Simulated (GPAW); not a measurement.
## Property calculation, with input and output: SiH3F

- system: SiH3F
- method: PBE/dzp, scalar-relativistic datasets (GPAW 26.7.0)

The geometry comes from this level: PBE0-D4/def2-TZVP.

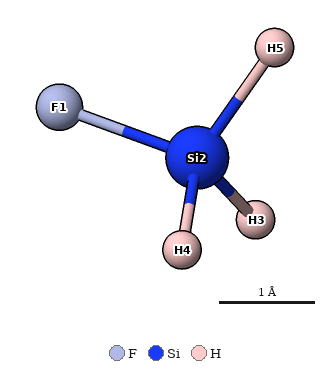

**Figure 1.** The structure (ball-and-stick view, seen at a tilt; atoms are numbered from 1 in the order of the input). Bond lengths as drawn: F–Si 1.60 Å and H–Si 1.48 Å.

## Summary

```tsv
quantity	value
outcome	converged
energy relative to the program's reference atoms	−19.7404 eV
basis functions	41
largest force	1.626 eV/Å
HOMO	−8.12 eV
LUMO	−0.58 eV
dipole moment	1.24 D
hardware	1 thread of Intel Xeon @ 2.50GHz (Skylake/Cascade Lake), 12 GiB of memory available, shared host
wall time	16 s
peak memory	0.6 GiB
```

## Input (calc.py)
```python
import numpy as np
from ase.io import read
from ase.units import Debye
from gpaw import GPAW

system = read("gs.sdf")
system.center(vacuum=4.5)

dft = GPAW(mode="lcao", basis="dzp", xc="PBE", maxiter=150, h=0.18, txt="-")
system.calc = dft

energy = system.get_potential_energy()
print(f"Energy: {energy:.5f} eV")
forces = system.get_forces()
print("Forces (eV/Ang)")
for symbol, f in zip(system.symbols, forces):
    print(f'{symbol:2} {f[0]:9.4f} {f[1]:9.4f} {f[2]:9.4f}')
dipole = system.get_dipole_moment() / Debye
print(f"Dipole: {np.linalg.norm(dipole):.3f} D")
homo, lumo = dft.get_homo_lumo()
print(f"HOMO: {homo:.3f} eV")
print(f"LUMO                    {lumo:.3f} eV")
print(f"Gap                     {lumo - homo:.3f} eV")
```

## File gs.sdf
```

     RDKit          3D

  5  4  0  0  0  0  0  0  0  0999 V2000
   -1.2746    0.1628    0.8580 F   0  0  0  0  0  0  0  0  0  0  0  0
    0.0433   -0.0193   -0.0307 Si  0  0  0  0  0  4  0  0  0  0  0  0
   -0.3678   -0.1926   -1.4437 H   0  0  0  0  0  0  0  0  0  0  0  0
    0.7686   -1.2179    0.4516 H   0  0  0  0  0  0  0  0  0  0  0  0
    0.8805    1.1934    0.1234 H   0  0  0  0  0  0  0  0  0  0  0  0
  2  1  1  0
  3  2  1  0
  4  2  1  0
  5  2  1  0
M  END
$$$$
```

Launch command:
```bash
OMP_NUM_THREADS=1 python calc.py
```

## What the program printed
```
__  _  _
 | _ |_)|_||  |
 |__||  | ||/\| - 26.7.0

units:  Angstrom and eV
cores:  1
OpenMP: False

Versions:
  Python: 3.12.14
  ASE:    3.29.0
  Numpy:  2.5.5
  Scipy:  1.18.1
  Libxc:  7.0.0

        _gpaw.cpython-312-x86_64-linux-gnu.so

Input parameters:
  mode=LCAO(),
  basis={'default': 'dzp'},
  h=0.18,
  maxiter=150,
  xc=XC(name='PBE')
        .--------------------------.
       /|                          |
      / |                          |
     /  |                          |
    /   |                          |
   /    |                          |
  /     |                          |
 *      |                          |
 |      |                          |
 |      |      F     H             |
 |      |          SH              |
 |      |                          |
 |      |        H                 |
 |      |                          |
 |      .--------------------------.
 |     /                          /
 |    /                          /
 |   /                          /
 |  /                          /
 | /                          /
 |/                          /
 *--------------------------*

Atoms  # Å, Bohr magnetons
|   | symbol |        x |        y |        z |    initial magnetic moments |
|---|--------|----------|----------|----------|-----------------------------|
| 0 |      F | 4.500000 | 5.880700 | 6.801700 | ( 0.0000,  0.0000,  0.0000) |
| 1 |     Si | 5.817900 | 5.698600 | 5.913000 | ( 0.0000,  0.0000,  0.0000) |
| 2 |      H | 5.406800 | 5.525300 | 4.500000 | ( 0.0000,  0.0000,  0.0000) |
| 3 |      H | 6.543200 | 4.500000 | 6.395300 | ( 0.0000,  0.0000,  0.0000) |
| 4 |      H | 6.655100 | 6.911300 | 6.067100 | ( 0.0000,  0.0000,  0.0000) |

Unit cell  # Å
| periodic |         x |         y |         z |   lengths |    angles |
|----------|-----------|-----------|-----------|-----------|-----------|
|       no | 11.155100 |  0.000000 |  0.000000 | 11.155100 | 90.000000 |
|       no |  0.000000 | 11.411300 |  0.000000 | 11.411300 | 90.000000 |
|       no |  0.000000 |  0.000000 | 11.301700 | 11.301700 | 90.000000 |

Number of symmetries: 1
Symmetry operations  # r_c * U_cc + t_c -> r_c
|   | kind |            matrix            |
|---|------|------------------------------|
| 0 |  E   |  1, 0, 0,  0, 1, 0,  0, 0, 1 |

BZ-sampling:
  Number of BZ points: 1
  Number of IBZ points: 1

  Monkhorst-Pack size: [1, 1, 1]
  Monkhorst-Pack shift: [0, 0, 0]

K-points  # in reciprocal-cell coordinates
|   |                                coordinates |     weight |
|---|--------------------------------------------|------------|
| 0 | (  0.00000000,   0.00000000,   0.00000000) | 1.00000000 |

basis functions: 41
Spin-components: 1 (collinear spins)
Bands:           11
Projectors:      19
Spin-degeneracy: 2
Datatype:        <class 'float'>

  Storage: CPU
  Wave functions: 3_608 bytes (3_608 per core)

Parallelization:
  kpt:    1
  domain: 1
  band:   1

Density:
  Valence electrons: 14.0
  Components: 1
  Grid points: [60 64 64]
  Charge: 0.0  # |e|

Potential:
  Grid points: [60 64 64]

species:
  F:
    name:    Fluorine
    Z:       9.0
    valence: 7
    core:    2
    charge:  0.0  # [|e|]
    file:    F.PBE.gz
    compensation charges:
      type: gauss
      rc: 0.20  # [Å]
      lmax: 2
    cutoffs:
      filter: 1.14  # [Å]
      core: 0.74  # [Å]
    projectors
    | kind |    occ | energy [eV] | rcut [Å] |
    |------|--------|-------------|----------|
    |   2s |  2.000 |     -29.898 |    0.635 |
    |   2p |  5.000 |     -11.110 |    0.635 |
    |    s |        |      -2.687 |    0.635 |
    |    p |        |      16.102 |    0.635 |
    |    d |        |       0.000 |    0.635 |

    LCAO basis set for F:
      Name: dzp
      File: F.dzp.basis.gz
      Number of radial functions: 5
      Number of spherical harmonics: 13
        l=0, rc=3.8594 Bohr: 2s-sz confined orbital
        l=1, rc=4.8750 Bohr: 2p-sz confined orbital
        l=0, rc=2.0156 Bohr: 2s-dz split-valence wave
        l=1, rc=2.6094 Bohr: 2p-dz split-valence wave
        l=2, rc=4.8750 Bohr: d-type Gaussian polarization
      Number of RI-basis functions 0

  Si:
    name:    Silicon
    Z:       14.0
    valence: 4
    core:    10
    charge:  0.0  # [|e|]
    file:    Si.PBE.gz
    compensation charges:
      type: gauss
      rc: 0.33  # [Å]
      lmax: 2
    cutoffs:
      filter: 1.86  # [Å]
      core: 2.06  # [Å]
    projectors
    | kind |    occ | energy [eV] | rcut [Å] |
    |------|--------|-------------|----------|
    |   3s |  2.000 |     -10.812 |    1.058 |
    |   3p |  2.000 |      -4.081 |    1.058 |
    |    s |        |      16.399 |    1.058 |
    |    p |        |      23.130 |    1.058 |
    |    d |        |       0.000 |    1.058 |

    LCAO basis set for Si:
      Name: dzp
      File: Si.dzp.basis.gz
      Number of radial functions: 5
      Number of spherical harmonics: 13
        l=0, rc=6.8594 Bohr: 3s-sz confined orbital
        l=1, rc=9.0625 Bohr: 3p-sz confined orbital
        l=0, rc=3.8906 Bohr: 3s-dz split-valence wave
        l=1, rc=5.2344 Bohr: 3p-dz split-valence wave
        l=2, rc=9.0625 Bohr: d-type Gaussian polarization
      Number of RI-basis functions 0

  H:
    name:    Hydrogen
    Z:       1.0
    valence: 1
    core:    0
    charge:  0.0  # [|e|]
    file:    H.PBE.gz
    compensation charges:
      type: gauss
      rc: 0.15  # [Å]
      lmax: 2
    cutoffs:
      filter: 0.85  # [Å]
      core: 0.53  # [Å]
    projectors
    | kind |    occ | energy [eV] | rcut [Å] |
    |------|--------|-------------|----------|
    |   1s |  1.000 |      -6.494 |    0.476 |
    |    s |        |      20.717 |    0.476 |
    |    p |        |       0.000 |    0.476 |

    LCAO basis set for H:
      Name: dzp
      File: H.dzp.basis.gz
      Number of radial functions: 3
      Number of spherical harmonics: 5
        l=0, rc=6.4219 Bohr: 1s-sz confined orbital
        l=0, rc=3.6094 Bohr: 1s-dz split-valence wave
        l=1, rc=6.4219 Bohr: p-type Gaussian polarization
      Number of RI-basis functions 0

Reference energy: -10637.895522  # eV

eigensolver:
  <gpaw.new.lcao.eigensolver.LCAOEigensolver object at 0x7f81550db0b0>
density mixing:
  MSR1-Mixer
  Pratt-step length: 0.05
  Maximum mixing coefficient: 0.75
  Old densities: 10
  SVD Regularization: 0.005
  Good broyden scale: 1.0
  Trust region scale: 1.0
  Backstep threshold: 4.0
  History deletion threshold: 6.0
  Fourier metric: weight=20.0, sigma=0.015

occupation numbers:
  # Zero width

FastPoissonSolver using
    Stencil: 6*3+1=19 point O(h^6) finite-difference Laplacian
    FFT axes: []
    FST axes: [np.int64(0), np.int64(1), np.int64(2)]

xc functional:
  name: PBE with 2 nearest neighbor stencil
interpolation: tri-quintic # 5. degree polynomial

        .--------------------------.
       /|                          |
      / |                          |
     /  |                          |
    /   |                          |
   /    |                          |
  /     |                          |
 *      |                          |
 |      |                          |
 |      |      F     H             |
 |      |          SH              |
 |      |                          |
 |      |        H                 |
 |      |                          |
 |      .--------------------------.
 |     /                          /
 |    /                          /
 |   /                          /
 |  /                          /
 | /                          /
 |/                          /
 *--------------------------*

Atoms  # Å, Bohr magnetons
|   | symbol |        x |        y |        z |    initial magnetic moments |
|---|--------|----------|----------|----------|-----------------------------|
| 0 |      F | 4.500000 | 5.880700 | 6.801700 | ( 0.0000,  0.0000,  0.0000) |
| 1 |     Si | 5.817900 | 5.698600 | 5.913000 | ( 0.0000,  0.0000,  0.0000) |
| 2 |      H | 5.406800 | 5.525300 | 4.500000 | ( 0.0000,  0.0000,  0.0000) |
| 3 |      H | 6.543200 | 4.500000 | 6.395300 | ( 0.0000,  0.0000,  0.0000) |
| 4 |      H | 6.655100 | 6.911300 | 6.067100 | ( 0.0000,  0.0000,  0.0000) |

Unit cell  # Å
| periodic |         x |         y |         z |   lengths |    angles |
|----------|-----------|-----------|-----------|-----------|-----------|
|       no | 11.155100 |  0.000000 |  0.000000 | 11.155100 | 90.000000 |
|       no |  0.000000 | 11.411300 |  0.000000 | 11.411300 | 90.000000 |
|       no |  0.000000 |  0.000000 | 11.301700 | 11.301700 | 90.000000 |

Number of symmetries: 1
Symmetry operations  # r_c * U_cc + t_c -> r_c
|   | kind |            matrix            |
|---|------|------------------------------|
| 0 |  E   |  1, 0, 0,  0, 1, 0,  0, 0, 1 |

BZ-sampling:
  Number of BZ points: 1
  Number of IBZ points: 1

  Monkhorst-Pack size: [1, 1, 1]
  Monkhorst-Pack shift: [0, 0, 0]

K-points  # in reciprocal-cell coordinates
|   |                                coordinates |     weight |
|---|--------------------------------------------|------------|
| 0 | (  0.00000000,   0.00000000,   0.00000000) | 1.00000000 |

basis functions: 41
Spin-components: 1 (collinear spins)
Bands:           11
Projectors:      19
Spin-degeneracy: 2
Datatype:        <class 'float'>

  Storage: CPU
  Wave functions: 3_608 bytes (3_608 per core)

Parallelization:
  kpt:    1
  domain: 1
  band:   1

Density:
  Valence electrons: 14.0
  Components: 1
  Grid points: [60 64 64]
  Charge: 0.0  # |e|

Potential:
  Grid points: [60 64 64]

species:
  F:
    name:    Fluorine
    Z:       9.0
    valence: 7
    core:    2
    charge:  0.0  # [|e|]
    file:    F.PBE.gz
    compensation charges:
      type: gauss
      rc: 0.20  # [Å]
      lmax: 2
    cutoffs:
      filter: 1.14  # [Å]
      core: 0.74  # [Å]
    projectors
    | kind |    occ | energy [eV] | rcut [Å] |
    |------|--------|-------------|----------|
    |   2s |  2.000 |     -29.898 |    0.635 |
    |   2p |  5.000 |     -11.110 |    0.635 |
    |    s |        |      -2.687 |    0.635 |
    |    p |        |      16.102 |    0.635 |
    |    d |        |       0.000 |    0.635 |

    LCAO basis set for F:
      Name: dzp
      File: F.dzp.basis.gz
      Number of radial functions: 5
      Number of spherical harmonics: 13
        l=0, rc=3.8594 Bohr: 2s-sz confined orbital
        l=1, rc=4.8750 Bohr: 2p-sz confined orbital
        l=0, rc=2.0156 Bohr: 2s-dz split-valence wave
        l=1, rc=2.6094 Bohr: 2p-dz split-valence wave
        l=2, rc=4.8750 Bohr: d-type Gaussian polarization
      Number of RI-basis functions 0

  Si:
    name:    Silicon
    Z:       14.0
    valence: 4
    core:    10
    charge:  0.0  # [|e|]
    file:    Si.PBE.gz
    compensation charges:
      type: gauss
      rc: 0.33  # [Å]
      lmax: 2
    cutoffs:
      filter: 1.86  # [Å]
      core: 2.06  # [Å]
    projectors
    | kind |    occ | energy [eV] | rcut [Å] |
    |------|--------|-------------|----------|
    |   3s |  2.000 |     -10.812 |    1.058 |
    |   3p |  2.000 |      -4.081 |    1.058 |
    |    s |        |      16.399 |    1.058 |
    |    p |        |      23.130 |    1.058 |
    |    d |        |       0.000 |    1.058 |

    LCAO basis set for Si:
      Name: dzp
      File: Si.dzp.basis.gz
      Number of radial functions: 5
      Number of spherical harmonics: 13
        l=0, rc=6.8594 Bohr: 3s-sz confined orbital
        l=1, rc=9.0625 Bohr: 3p-sz confined orbital
        l=0, rc=3.8906 Bohr: 3s-dz split-valence wave
        l=1, rc=5.2344 Bohr: 3p-dz split-valence wave
        l=2, rc=9.0625 Bohr: d-type Gaussian polarization
      Number of RI-basis functions 0

  H:
    name:    Hydrogen
    Z:       1.0
    valence: 1
    core:    0
    charge:  0.0  # [|e|]
    file:    H.PBE.gz
    compensation charges:
      type: gauss
      rc: 0.15  # [Å]
      lmax: 2
    cutoffs:
      filter: 0.85  # [Å]
      core: 0.53  # [Å]
    projectors
    | kind |    occ | energy [eV] | rcut [Å] |
    |------|--------|-------------|----------|
    |   1s |  1.000 |      -6.494 |    0.476 |
    |    s |        |      20.717 |    0.476 |
    |    p |        |       0.000 |    0.476 |

    LCAO basis set for H:
      Name: dzp
      File: H.dzp.basis.gz
      Number of radial functions: 3
      Number of spherical harmonics: 5
        l=0, rc=6.4219 Bohr: 1s-sz confined orbital
        l=0, rc=3.6094 Bohr: 1s-dz split-valence wave
        l=1, rc=6.4219 Bohr: p-type Gaussian polarization
      Number of RI-basis functions 0

Reference energy: -10637.895522  # eV

eigensolver:
  <gpaw.new.lcao.eigensolver.LCAOEigensolver object at 0x7f8152f79610>
density mixing:
  MSR1-Mixer
  Pratt-step length: 0.05
  Maximum mixing coefficient: 0.75
  Old densities: 10
  SVD Regularization: 0.005
  Good broyden scale: 1.0
  Trust region scale: 1.0
  Backstep threshold: 4.0
  History deletion threshold: 6.0
  Fourier metric: weight=20.0, sigma=0.015

occupation numbers:
  # Zero width

FastPoissonSolver using
    Stencil: 6*3+1=19 point O(h^6) finite-difference Laplacian
    FFT axes: []
    FST axes: [np.int64(0), np.int64(1), np.int64(2)]

xc functional:
  name: PBE with 2 nearest neighbor stencil
interpolation: tri-quintic # 5. degree polynomial

Initialization done in: 6.918 s

convergence criteria:
- Maximum [total energy] change in last 3 cyles: 0.0005 eV / valence electron
- Maximum integral of absolute [dens]ity change: 0.0001 electrons / valence electron
- Maximum integral of absolute [eigenst]ate change: 4e-08 eV^2 / valence electron
maximum number of iterations: 150

SCF iterations
|iter     |     time |      energy | eigst |  dens |
|---------|----------|-------------|-------|-------|
|iter:   1| 00:00:07 |  -20.666838 |      c|       |
|iter:   2| 00:00:09 |  -20.518207 |      c| -0.75 |
|iter:   3| 00:00:10 |  -19.765686 |      c| -0.78 |
|iter:   4| 00:00:11 |  -19.743893 |      c| -1.36 |
|iter:   5| 00:00:11 |  -19.740285 |      c| -1.97 |
|iter:   6| 00:00:12 |  -19.740418c|      c| -2.42 |
|iter:   7| 00:00:13 |  -19.740429c|      c| -3.07 |
|iter:   8| 00:00:14 |  -19.740429c|      c| -3.99 |
|iter:   9| 00:00:15 |  -19.740429c|      c| -4.63c|

Converged in 9 steps
SCF loop duration: 7.602 s (0.845 s/step)
Energy contributions relative to reference atoms: (reference = -10637.895522)

Energy contributions:
  Kinetic:          22.859866
  Coulomb:         -23.150459
  Zero:              0.172857
  External:          0.000000
  Xc:              -19.622693
  Entropy:           0.000000
  Spinorbit:         0.000000
  ----------------------------
  Free energy:     -19.740429
  Extrapolated:    -19.740429

dipole moment: (0.213079, -0.029387, -0.143538)  # |e|*Ang

Fermi level: -4.347
Eigenvalues  # (at kpt = [0.000, 0.000, 0.000])
| band index |      eig [eV] | occ [0-2] |
|------------|---------------|-----------|
|          0 |       -29.405 |     2.000 |
|          1 |       -13.768 |     2.000 |
|          2 |       -10.732 |     2.000 |
|          3 |       -10.375 |     2.000 |
|          4 |       -10.374 |     2.000 |
|          5 |        -8.119 |     2.000 |
|          6 |        -8.118 |     2.000 |
|          7 |        -0.576 |     0.000 |
|          8 |         1.491 |     0.000 |
|          9 |         1.492 |     0.000 |
|         10 |         1.733 |     0.000 |

Gap: 7.542 eV
Transition (v -> c):
  (s=0, k=0, n=6, [0.00, 0.00, 0.00]) -> (s=0, k=0, n=7, [0.00, 0.00, 0.00])
No difference between direct/indirect transitions
vacuum-level: 0.000  # V
Energy: -19.74043 eV

Forces  # eV/Ang
|        x |        y |        z |
|----------|----------|----------|
| -1.32059 |  0.17076 |  0.93326 |  # F    0
|  0.89677 | -0.12356 | -0.60556 |  # Si   1
| -0.03750 | -0.05249 | -0.39948 |  # H    2
|  0.24727 | -0.30395 |  0.08662 |  # H    3
|  0.26102 |  0.29264 | -0.00710 |  # H    4

Force computation time: 0.223  # s
Forces (eV/Ang)
F    -1.3206    0.1708    0.9333
Si    0.8968   -0.1236   -0.6056
H    -0.0375   -0.0525   -0.3995
H     0.2473   -0.3040    0.0866
H     0.2610    0.2926   -0.0071
Dipole: 1.242 D
HOMO: -8.118 eV
LUMO                    -0.576 eV
Gap                     7.542 eV
```

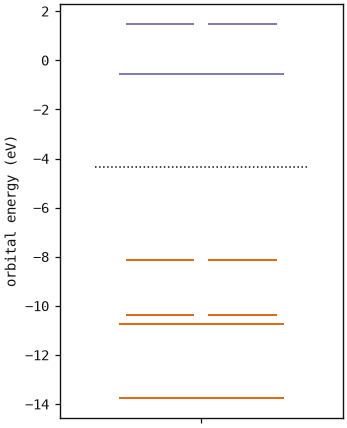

**Figure 2.** Orbital energies near the frontier; the dotted line parts filled from empty levels, and levels within 0.02 eV of each other stand side by side. Highest filled −8.12 eV, lowest empty −0.58 eV, 7.54 eV apart.
